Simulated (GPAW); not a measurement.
# H-GaAs-H chair monolayer in an electric field

Wanted: the out-of-plane polarisability of H-GaAs-H chair monolayer.

Method: GPAW, PAW setups; layer in a repeated cell with vacuum, relaxation of atoms and in-plane cell, in the first sound run; inputs show where later runs differ, in GPAW 26.7.0.

## Step 1: Set-up

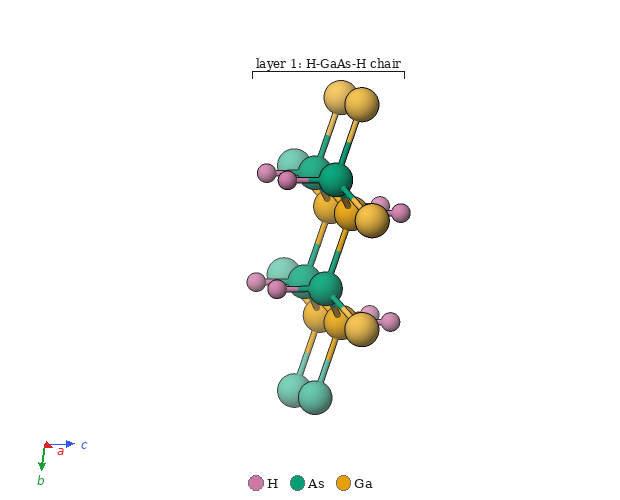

Start, viewed from the side, with the c axis across the page; hydrogen pink, arsenic teal, gallium orange. 2×2×1 cells are drawn. Some periodic images of atoms are drawn too.

The cell holds 4 atoms: 2 H, 1 As and 1 Ga. Cell: a = 3.977 Å, b = 3.977 Å, c = 21.833 Å, α = 90.0°, β = 90.0°, γ = 120.0°. Vacuum lies along c.

## Step 2: Relaxing the atoms

Forces are removed first; all later runs use this geometry.

run.py

```python
import json
import numpy as np
from ase import Atoms
from ase.filters import FrechetCellFilter
from ase.optimize import BFGS
from gpaw import GPAW, PW

slab = Atoms(
    ['H', 'As', 'Ga', 'H'],
    positions=[
        [1.98825, 1.14792, 9.00000],
        [1.98825, 1.14792, 10.50000],
        [-0.00000, 2.29583, 11.30333],
        [-0.00000, 2.29583, 12.83333]],
    cell=[[3.9765, 0.0, 0.0], [-1.98825, 3.44375, 0.0], [0.0, 0.0, 21.8333]],
    pbc=[True, True, True])

slab.calc = GPAW(mode=PW(600), xc='PBE', kpts={'size': (9, 9, 1), 'gamma': True},
                 occupations={'name': 'fermi-dirac', 'width': 0.05}, nbands='200%',
                 convergence={'density': 1e-05}, maxiter=200,
                 symmetry={'tolerance': 1e-3}, txt='slab.txt')
result = {}
# The in-plane cell is free; stress needs a cell that repeats along all three vectors
path = []
opt = BFGS(FrechetCellFilter(slab, mask=[1, 1, 0, 0, 0, 1]), maxstep=0.2)
opt.attach(lambda: path.append((slab.get_potential_energy(), slab.positions.tolist(), slab.get_forces().tolist())))
result['relaxed'] = bool(opt.run(fmax=0.02, steps=45))
result['path'] = path
result['cell'] = slab.cell.tolist()
print('in-plane lattice', slab.cell.cellpar().round(4)[[0, 1, 5]])
energy = slab.get_potential_energy()
fermi = slab.calc.get_fermi_level()
v = slab.calc.get_electrostatic_potential().mean((0, 1)) - fermi
n = slab.calc.get_pseudo_density().mean((0, 1))
L = slab.cell[2, 2]
z = np.arange(len(v)) * L / len(v)
low, high = slab.positions[:, 2].min(), slab.positions[:, 2].max()
below, above = np.interp([low - 6.8, high + 6.8], z, v)
slopes = [np.interp(x, z, np.gradient(v, z)) for x in (low - 6.8, high + 6.8)]
eps = np.array([[slab.calc.get_eigenvalues(k, s) for k in range(len(slab.calc.get_ibz_k_points()))]
                for s in range(slab.calc.get_number_of_spins())]) - fermi
top, bottom = eps[eps < 0].max(), eps[eps > 0].min()
dipole = slab.get_dipole_moment()[2]
print(f'energy {energy:.4f} eV, Fermi level {fermi:.4f} eV, dipole {dipole:.5f} e A')
print(f'potential 6.8 A off the faces, from the Fermi level: lower {below:.4f} eV, upper {above:.4f} eV')
print(f'slope of the potential there: lower {slopes[0]:.5f}, upper {slopes[1]:.5f} eV/A')
print(f'nearest levels on the mesh: {top:.4f} and {bottom:.4f} eV')
print('magnetic moment', round(slab.get_magnetic_moment(), 3))
result.update(energy=energy, fermi=fermi, dipole=dipole, below=below, above=above, slopes=slopes, edges=[top, bottom],
              z=z.tolist(), v=v.tolist(), n=n.tolist(), positions=slab.positions.tolist(),
              forces=slab.get_forces(apply_constraint=False).tolist(), moments=slab.get_magnetic_moments().tolist())
json.dump(result, open('result.json', 'w'))
```

Command:

```console
$ OMP_NUM_THREADS=1 OPENBLAS_NUM_THREADS=1 python run.py
```

Output:

```text
Step          Energy          fmax
BFGS:    0      -14.220816        1.010319
BFGS:    1      -14.245151        0.582862
BFGS:    2      -14.267942        0.375966
BFGS:    3      -14.278674        0.431876
BFGS:    4      -14.292032        0.408792
BFGS:    5      -14.298908        0.283952
BFGS:    6      -14.301619        0.140251
BFGS:    7      -14.302371        0.097914
BFGS:    8      -14.303163        0.149650
BFGS:    9      -14.304399        0.166460
BFGS:   10      -14.305711        0.115694
BFGS:   11      -14.306377        0.046626
BFGS:   12      -14.306510        0.019887
in-plane lattice [  4.0987   4.0987 120.    ]
energy -14.3065 eV, Fermi level -3.0604 eV, dipole -0.12569 e A
potential 6.8 A off the faces, from the Fermi level: lower 4.3995 eV, upper 4.7089 eV
slope of the potential there: lower -0.07154, upper -0.07146 eV/A
nearest levels on the mesh: -0.8425 and 0.8060 eV
magnetic moment 0.0
```

Wall time 4.5 min (1 thread of Arm Neoverse V1, shared host); peak memory 0.39 GiB.

This step gave:

| Item | Value |
| --- | --- |
| dipole along the normal | -0.1257 e·Å |
| levels nearest the Fermi level on the mesh | -0.8425, 0.8060 eV from the Fermi level |

Electrostatic potential energy of an electron (without an applied field's), less the Fermi level, planar mean against z:

```csv
z (Å),"electrostatic potential energy of an electron (without an applied field's), less the Fermi level, planar mean (eV)"
0,4.55
2,4.41
4,4.27
6,4.13
8,3.86
10,-3.58
12,0.266
14,5.01
16,4.97
18,4.83
20,4.69
```

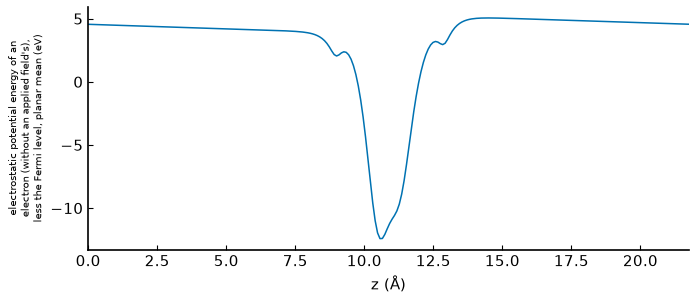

Electrostatic potential energy of an electron (without an applied field's), less the Fermi level, planar mean against z.

The pseudo valence density, planar mean oscillates, so the rows of the table below give means over windows of 1 Å about each position, cut where the curve ends. Its maxima inside the range that stand out by 2 % of the span (Å: e/Å³): 10.1: 0.220, 10.8: 0.312, 11.7: 0.142. Its minima: 10.5: 0.199, 11.4: 0.105.

Table of pseudo valence density, planar mean by z; means over each step:

```csv
z (Å),"pseudo valence density, planar mean (e/Å³)"
6,1.9e-5
7,4.2e-4
8,0.00990
9,0.0836
10,0.184
11,0.215
12,0.117
13,0.0688
14,0.00751
15,3.6e-4
16,1.8e-5
```

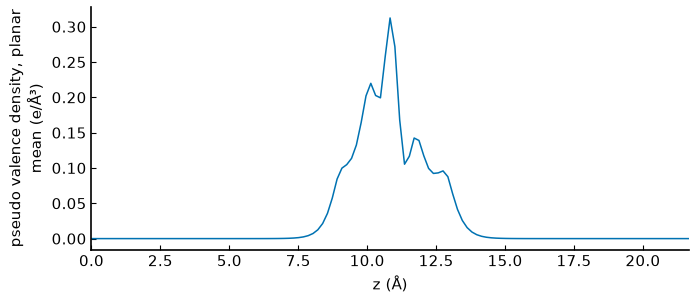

Pseudo valence density, planar mean, plotted against z.

The relaxation lowered the energy of the cell by 0.0857 eV (energies extrapolated to zero smearing; the optimiser's log prints free energies). The largest force left on a free atom is 0.020 eV/Å.

## Step 3: Plane waves, PBE

With the geometry fixed, the planar mean of the potential gives the vacuum level on each side.

This step: GPAW, PAW setups; slab in vacuum (GPAW 26.7.0).

The cell differs from the one that the last finished run ended in (c 21.833 → 21.906 Å).

run.py: that of step 2 with these lines changed.

```diff
@@ -3,4 +3,2 @@
 from ase import Atoms
-from ase.filters import FrechetCellFilter
-from ase.optimize import BFGS
 from gpaw import GPAW, PW
@@ -10,22 +8,15 @@
     positions=[
-        [1.98825, 1.14792, 9.00000],
-        [1.98825, 1.14792, 10.50000],
-        [-0.00000, 2.29583, 11.30333],
-        [-0.00000, 2.29583, 12.83333]],
-    cell=[[3.9765, 0.0, 0.0], [-1.98825, 3.44375, 0.0], [0.0, 0.0, 21.8333]],
-    pbc=[True, True, True])
+        [2.04936, 1.18320, 9.00000],
+        [2.04936, 1.18320, 10.52845],
+        [0.00000, 2.36639, 11.31283],
+        [0.00000, 2.36639, 12.90643]],
+    cell=[[4.09872, -0.0, 0.0], [-2.04936, 3.5496, 0.0], [0.0, 0.0, 21.9064]],
+    pbc=[True, True, False])
 
-slab.calc = GPAW(mode=PW(600), xc='PBE', kpts={'size': (9, 9, 1), 'gamma': True},
+slab.calc = GPAW(mode=PW(500), xc='PBE', kpts={'size': (9, 9, 1), 'gamma': True},
                  occupations={'name': 'fermi-dirac', 'width': 0.05}, nbands='200%',
                  convergence={'density': 1e-05}, maxiter=200,
+                 poissonsolver={'dipolelayer': 'xy'},
                  symmetry={'tolerance': 1e-3}, txt='slab.txt')
 result = {}
-# The in-plane cell is free; stress needs a cell that repeats along all three vectors
-path = []
-opt = BFGS(FrechetCellFilter(slab, mask=[1, 1, 0, 0, 0, 1]), maxstep=0.2)
-opt.attach(lambda: path.append((slab.get_potential_energy(), slab.positions.tolist(), slab.get_forces().tolist())))
-result['relaxed'] = bool(opt.run(fmax=0.02, steps=45))
-result['path'] = path
-result['cell'] = slab.cell.tolist()
-print('in-plane lattice', slab.cell.cellpar().round(4)[[0, 1, 5]])
 energy = slab.get_potential_energy()
```

Output:

```text
energy -14.2913 eV, Fermi level -3.0675 eV, dipole -0.10377 e A
potential 6.8 A off the faces, from the Fermi level: lower 3.9118 eV, upper 5.2001 eV
slope of the potential there: lower -0.00047, upper -0.00041 eV/A
nearest levels on the mesh: -0.8434 and 0.8054 eV
magnetic moment 0.0
```

It took 21 s on 1 thread; peak memory 0.27 GiB.

This step gave:

| Item | Value |
| --- | --- |
| dipole along the normal | -0.1038 e·Å |
| levels nearest the Fermi level on the mesh | -0.8434, 0.8054 eV from the Fermi level |
| upper work function | 5.200 eV |
| lower work function | 3.912 eV |
| upper ionisation energy | 6.043 eV |

Table of electrostatic potential energy of an electron (without an applied field's), less the Fermi level, planar mean by z:

```csv
z (Å),"electrostatic potential energy of an electron (without an applied field's), less the Fermi level, planar mean (eV)"
0,4.56
2,3.91
4,3.91
6,3.91
8,3.80
10,-3.10
12,-0.0215
14,5.09
16,5.20
18,5.20
20,5.20
```

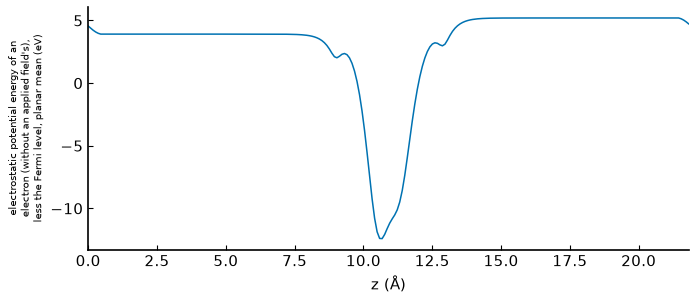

Electrostatic potential energy of an electron (without an applied field's), less the Fermi level, planar mean, plotted against z.

The pseudo valence density, planar mean oscillates, so the rows of the table below give means over windows of 2 Å about each position, cut where the curve ends. Its maxima inside the range that stand out by 2 % of the span (Å: e/Å³): 10.2: 0.217, 11.0: 0.303, 11.9: 0.142. Its minima: 10.4: 0.195, 11.5: 0.108.

The pseudo valence density, planar mean by z; means over each step:

| z (Å) | pseudo valence density, planar mean (e/Å³) |
| --- | --- |
| 4 | 0 |
| 6 | 4.6e-5 |
| 8 | 0.0193 |
| 10 | 0.183 |
| 12 | 0.125 |
| 14 | 0.0166 |
| 16 | 4.4e-5 |
| 18 | 0 |

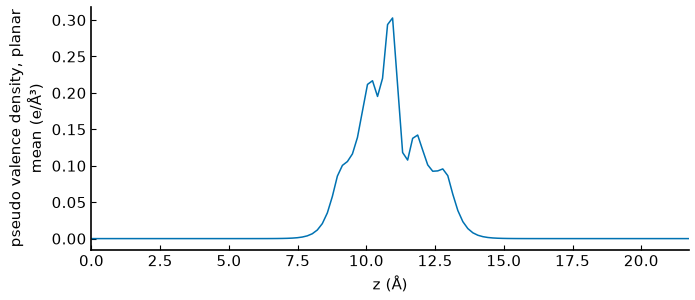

Pseudo valence density, planar mean, plotted against z.

The layer is gapped, so the Fermi level lies somewhere inside the gap, set by smearing and numerics, and these work functions are no property of the material; the band edges below the vacuum level are. The potential is flat to 4.7e-4 eV/Å where it is read, so the vacuum is wide enough.

## Step 4: In a field

A uniform field along the normal polarises the slab; the atoms stay fixed, so this is the electronic response alone.

run.py: that of step 3 with these lines changed.

```diff
@@ -4,2 +4,3 @@
 from gpaw import GPAW, PW
+from gpaw.external import ConstantElectricField
 
@@ -19,2 +20,3 @@
                  poissonsolver={'dipolelayer': 'xy'},
+                 external=ConstantElectricField(-0.2, [0, 0, 1]),
                  symmetry={'tolerance': 1e-3}, txt='slab.txt')
```

Output:

```text
energy -14.3181 eV, Fermi level -3.0602 eV, dipole -0.16490 e A
potential 6.8 A off the faces, from the Fermi level: lower 3.5241 eV, upper 5.5750 eV
slope of the potential there: lower -0.00073, upper -0.00067 eV/A
nearest levels on the mesh: -0.8417 and 0.8058 eV
magnetic moment 0.0
```

The job ended after 58 s (1 thread; peak memory 0.37 GiB).

Numbers from this step:

| Quantity | Value |
| --- | --- |
| dipole along the normal | -0.1649 e·Å |
| levels nearest the Fermi level on the mesh | -0.8417, 0.8058 eV from the Fermi level |
| potential below the slab, the applied field's own ramp left out | 3.524 eV from the Fermi level |
| potential above the slab, the applied field's own ramp left out | 5.575 eV from the Fermi level |

The electrostatic potential energy of an electron (without an applied field's), less the Fermi level, planar mean by z:

```
z (Å)  electrostatic potential energy of an electron (without an applied field's), less the Fermi level, planar mean (eV)
    0                                                                                                                4.55
    2                                                                                                                3.52
    4                                                                                                                3.52
    6                                                                                                                3.52
    8                                                                                                                3.42
   10                                                                                                               -3.28
   12                                                                                                               0.150
   14                                                                                                                5.46
   16                                                                                                                5.57
   18                                                                                                                5.57
   20                                                                                                                5.57
```

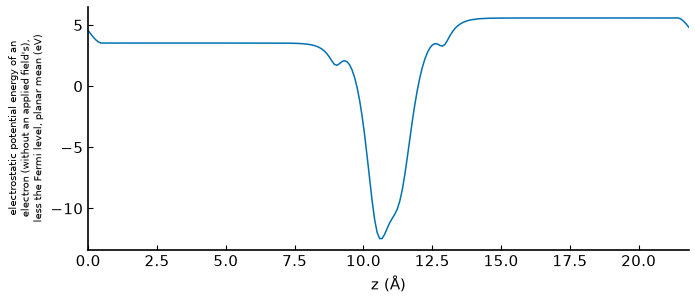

Electrostatic potential energy of an electron (without an applied field's), less the Fermi level, planar mean, plotted against z.

The dipole is now -0.165 e Å, against -0.10 in the run without a field.

## Step 5: In a field

run.py: that of step 4 with these lines changed.

```diff
@@ -20,3 +20,3 @@
                  poissonsolver={'dipolelayer': 'xy'},
-                 external=ConstantElectricField(-0.2, [0, 0, 1]),
+                 external=ConstantElectricField(-0.1, [0, 0, 1]),
                  symmetry={'tolerance': 1e-3}, txt='slab.txt')
```

Output:

```text
energy -14.3032 eV, Fermi level -3.0634 eV, dipole -0.13424 e A
potential 6.8 A off the faces, from the Fermi level: lower 3.7174 eV, upper 5.3870 eV
slope of the potential there: lower -0.00060, upper -0.00054 eV/A
nearest levels on the mesh: -0.8425 and 0.8059 eV
magnetic moment 0.0
```

The job ended after 63 s (1 thread; peak memory 0.37 GiB).

This step gave:

```
dipole along the normal                                         : -0.1342 e·Å
levels nearest the Fermi level on the mesh                      : -0.8425, 0.8059 eV from the Fermi level
potential below the slab, the applied field's own ramp left out : 3.717 eV from the Fermi level
potential above the slab, the applied field's own ramp left out : 5.387 eV from the Fermi level
```

Table of electrostatic potential energy of an electron (without an applied field's), less the Fermi level, planar mean by z:

```
z (Å)  electrostatic potential energy of an electron (without an applied field's), less the Fermi level, planar mean (eV)
    0                                                                                                                4.55
    1                                                                                                                3.72
    2                                                                                                                3.72
    3                                                                                                                3.72
    4                                                                                                                3.72
    5                                                                                                                3.72
    6                                                                                                                3.72
    7                                                                                                                3.71
    8                                                                                                                3.61
    9                                                                                                                1.90
   10                                                                                                               -3.19
   11                                                                                                               -11.0
   12                                                                                                              0.0641
   13                                                                                                                3.40
   14                                                                                                                5.27
   15                                                                                                                5.38
   16                                                                                                                5.39
   17                                                                                                                5.39
   18                                                                                                                5.39
   19                                                                                                                5.39
   20                                                                                                                5.39
   21                                                                                                                5.39
```

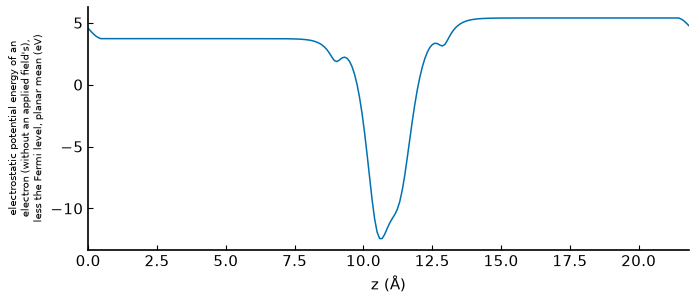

Electrostatic potential energy of an electron (without an applied field's), less the Fermi level, planar mean against z.

The dipole is now -0.134 e Å, against -0.10 in the run without a field.

## Step 6: Field on

run.py: that of step 5 with these lines changed.

```diff
@@ -20,3 +20,3 @@
                  poissonsolver={'dipolelayer': 'xy'},
-                 external=ConstantElectricField(-0.1, [0, 0, 1]),
+                 external=ConstantElectricField(-0.05, [0, 0, 1]),
                  symmetry={'tolerance': 1e-3}, txt='slab.txt')
```

Output:

```text
energy -14.2968 eV, Fermi level -3.0654 eV, dipole -0.11892 e A
potential 6.8 A off the faces, from the Fermi level: lower 3.8145 eV, upper 5.2935 eV
slope of the potential there: lower -0.00053, upper -0.00047 eV/A
nearest levels on the mesh: -0.8429 and 0.8058 eV
magnetic moment 0.0
```

Elapsed: 64 s, on 1 thread; peak memory 0.37 GiB.

Electrostatic potential energy of an electron (without an applied field's), less the Fermi level, planar mean against z:

| z (Å) | electrostatic potential energy of an electron (without an applied field's), less the Fermi level, planar mean (eV) |
| --- | --- |
| 0 | 4.55 |
| 2 | 3.81 |
| 4 | 3.81 |
| 6 | 3.81 |
| 8 | 3.70 |
| 10 | -3.14 |
| 12 | 0.0214 |
| 14 | 5.18 |
| 16 | 5.29 |
| 18 | 5.29 |
| 20 | 5.29 |

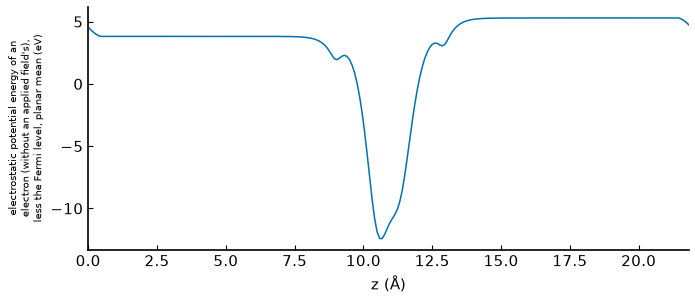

Electrostatic potential energy of an electron (without an applied field's), less the Fermi level, planar mean, plotted against z.

## Step 7: Field on

run.py: that of step 6 with these lines changed.

```diff
@@ -20,3 +20,3 @@
                  poissonsolver={'dipolelayer': 'xy'},
-                 external=ConstantElectricField(-0.05, [0, 0, 1]),
+                 external=ConstantElectricField(0.05, [0, 0, 1]),
                  symmetry={'tolerance': 1e-3}, txt='slab.txt')
```

Output:

```text
energy -14.2865 eV, Fermi level -3.0703 eV, dipole -0.08826 e A
potential 6.8 A off the faces, from the Fermi level: lower 4.0099 eV, upper 5.1076 eV
slope of the potential there: lower -0.00040, upper -0.00034 eV/A
nearest levels on the mesh: -0.8434 and 0.8055 eV
magnetic moment 0.0
```

Elapsed: 63 s, on 1 thread; peak memory 0.37 GiB.

## Step 8: Field on

run.py: that of step 7 with these lines changed.

```diff
@@ -20,3 +20,3 @@
                  poissonsolver={'dipolelayer': 'xy'},
-                 external=ConstantElectricField(0.05, [0, 0, 1]),
+                 external=ConstantElectricField(0.1, [0, 0, 1]),
                  symmetry={'tolerance': 1e-3}, txt='slab.txt')
```

Output:

```text
energy -14.2824 eV, Fermi level -3.0734 eV, dipole -0.07292 e A
potential 6.8 A off the faces, from the Fermi level: lower 4.1084 eV, upper 5.0153 eV
slope of the potential there: lower -0.00034, upper -0.00028 eV/A
nearest levels on the mesh: -0.8435 and 0.8053 eV
magnetic moment 0.0
```

It took 63 s on 1 thread; peak memory 0.37 GiB.

The electrostatic potential energy of an electron (without an applied field's), less the Fermi level, planar mean by z:

| z (Å) | electrostatic potential energy of an electron (without an applied field's), less the Fermi level, planar mean (eV) |
| --- | --- |
| 0 | 4.56 |
| 2 | 4.11 |
| 4 | 4.11 |
| 6 | 4.11 |
| 8 | 3.99 |
| 10 | -3.01 |
| 12 | -0.106 |
| 14 | 4.91 |
| 16 | 5.01 |
| 18 | 5.02 |
| 20 | 5.02 |

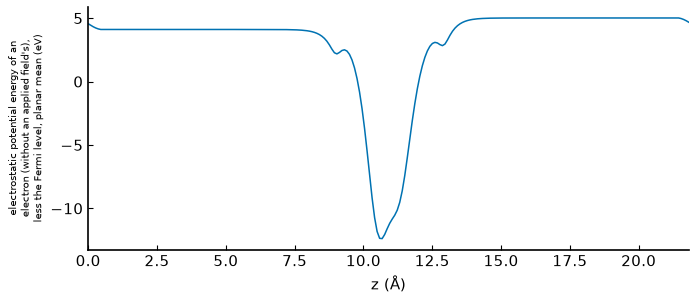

Electrostatic potential energy of an electron (without an applied field's), less the Fermi level, planar mean against z.

The dipole is now -0.0729 e Å, against -0.10 in the run without a field.

(Continued in part 2 of 2.)

[Logs are printed without paths, hosts, clocks, repeated set-up lines and the standing remarks that a program may print on its own settings, such as how far it seeks lower states.]

[Hosts, paths, dates, database ids (printed as entryN), source tags and the programs' standing remarks are cut or masked in the printed files.]
